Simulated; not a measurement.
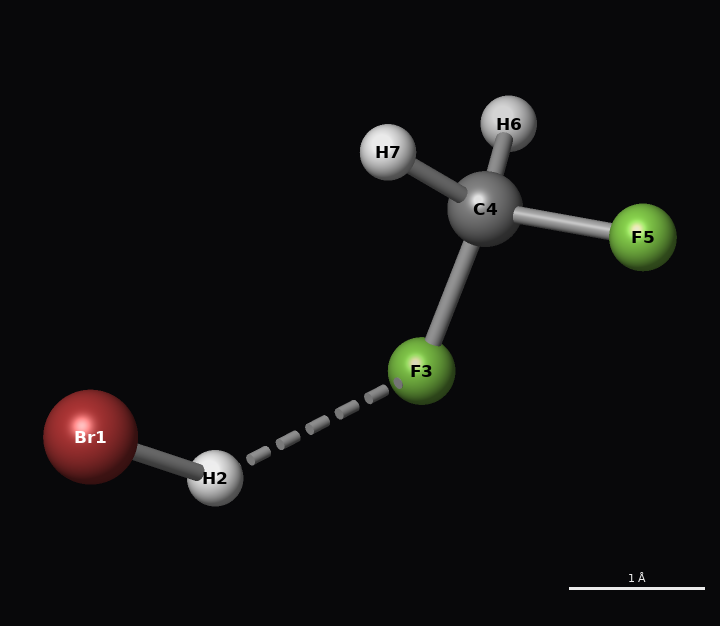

Two molecules or ions; the broken line marks their closest contact (measured against van der Waals radii). The computed structure is the end point of a PBE0-D4/def2-TZVP optimisation. Program: an electronic-structure code.

### Which two species are they?

HBr and CH2F2 (`Br.FCF`).

### How long is the contact?

H2···F3 is 2.20 Å.

Give the counterpoise-corrected interaction energy (kcal/mol, monomers kept as in the pair) with CCSD(T)/CBS (MP2 limit from def2-TZVPPD and def2-QZVPPD plus CCSD(T) − MP2); B2PLYP (frozen core)/def2-TZVPPD; SPW92 (LDA)/def2-SVP; PBE-D4/STO-3G.

| level | interaction energy (kcal/mol) |
| --- | --- |
| CCSD(T)/CBS (MP2 limit from def2-TZVPPD and def2-QZVPPD plus CCSD(T) − MP2) | −2.4 |
| B2PLYP (frozen core)/def2-TZVPPD | −1.6 |
| SPW92 (LDA)/def2-SVP | −4.0 |
| PBE-D4/STO-3G | −2.5 |

Cost: 9 of the runs behind this (inputs of 2 to 7 atoms) took 0.35 to 6.5 s of wall time each (median 0.4 s), on 4 threads of AMD EPYC 7R43. The hosts were shared, so the times are rough. The program was a development build.
